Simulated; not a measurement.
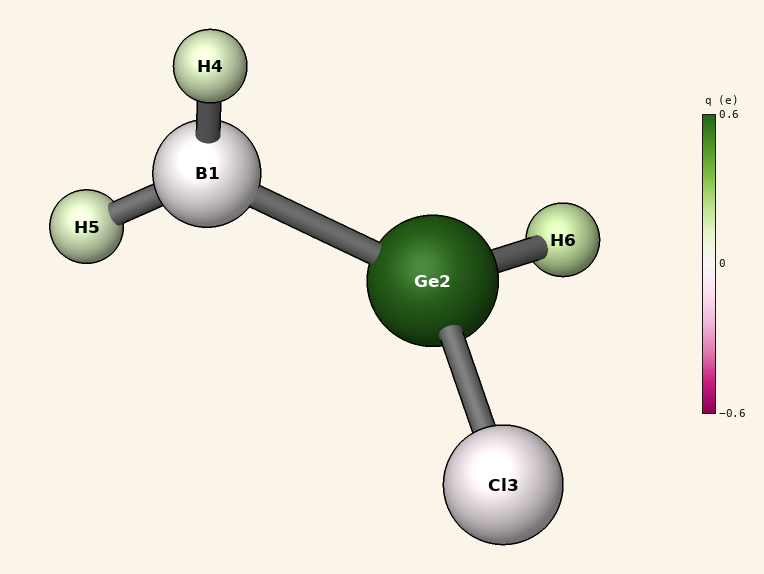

Atoms are coloured by their Mulliken charges. State: charge +1, singlet. Computed geometry: PBE0-D4/def2-TZVP optimisation. No frequency run is at hand to confirm it as a minimum. Properties computed with RKS PBE0-D4/def2-TZVP.

Give the Mulliken charges atom by atom.

```
atom  value (e)
  B1      −0.02
 Ge2       0.60
 Cl3      −0.04
  H4       0.14
  H5       0.14
  H6       0.19
```

Mulliken values depend strongly on the basis set and can even reverse the polarity of a bond.

The PBE0-D4/def2-TZVP relaxation behind this (6 atoms in its input) needed 20 s of wall time on 2 threads of Arm Neoverse V2. The host was shared, and the program was a development build.
